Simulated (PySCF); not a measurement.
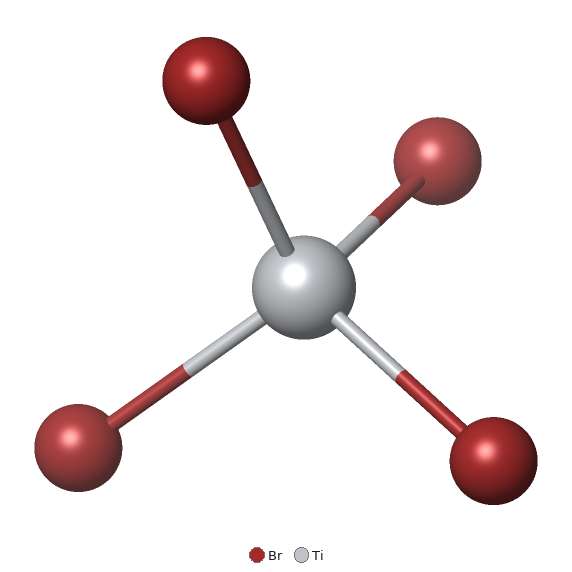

The picture shows a molecular structure as a ball-and-stick model.

Charge 0, singlet. The computed structure is the end point of a GFN2-xTB optimisation. No frequency run is at hand to confirm it as a minimum.

Which formula does it have?

Answer. TiBr₄, 5 atoms: 1 titanium and 4 bromine.

What is the point group of this geometry?

Answer. Td.

More results for the same structure follow; atom numbers are the same in all pictures, views and colours differ.

Electronic properties

No frequency run is at hand to confirm it as a minimum. Method: PBE0/pcSseg-1, gas phase (PySCF 2.14.0).

Estimate the HOMO energy (Kohn–Sham orbital).

Answer. −8.86 eV.

Estimate the LUMO energy (Kohn–Sham orbital).

Answer. −4.09 eV.

Quadrupole coupling

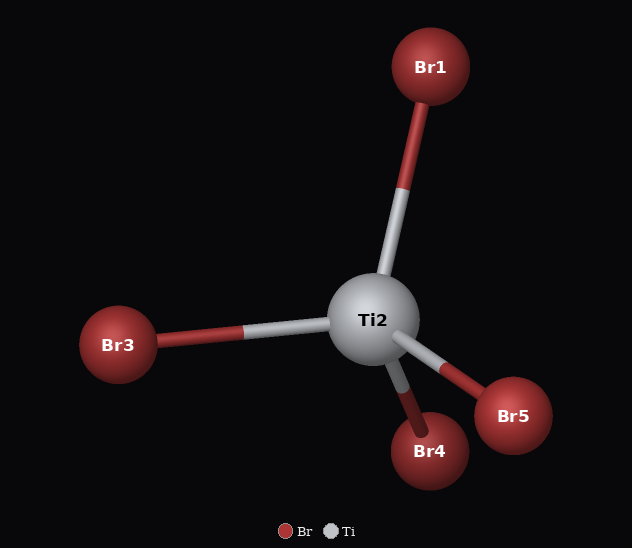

No frequency run is at hand to confirm it as a minimum. Electric field gradients from the ground-state density, PBE0/pcSseg-1 (PySCF 2.14.0), non-relativistic apart from any core potentials.

Give the largest field-gradient component, the quadrupole coupling constant and the asymmetry for 79Br at Br1 (Q = 313 mb).

```tsv
atom	V_zz (a.u.)	e²qQ/h (MHz)	η
Br1	1.630	119.9	0.00
```

Bond orders

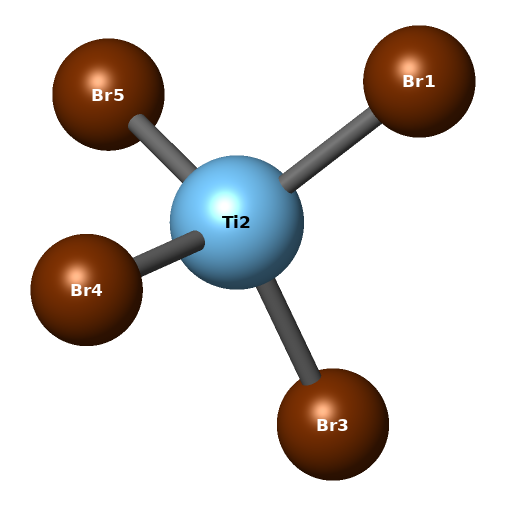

Every bond is drawn as one stick. No frequency run is at hand to confirm it as a minimum. Method: PBE0/pcSseg-1 (PySCF 2.14.0).

List the Mayer bond orders of Br1–Ti2 (one bond of each equivalent set).

```csv
bond,Mayer order,length (Å)
Br1–Ti2,1.17,2.343
```

The geometry is semi-empirical. Around Br, Ti such bond lengths and angles can be off by a tenth of an ångström or more and by several degrees, and values that hang on the shape move with them.

Timing: the PBE0/pcSseg-1 NMR shielding run behind this (5 atoms in its input) needed 34 s on one thread (processor not recorded).
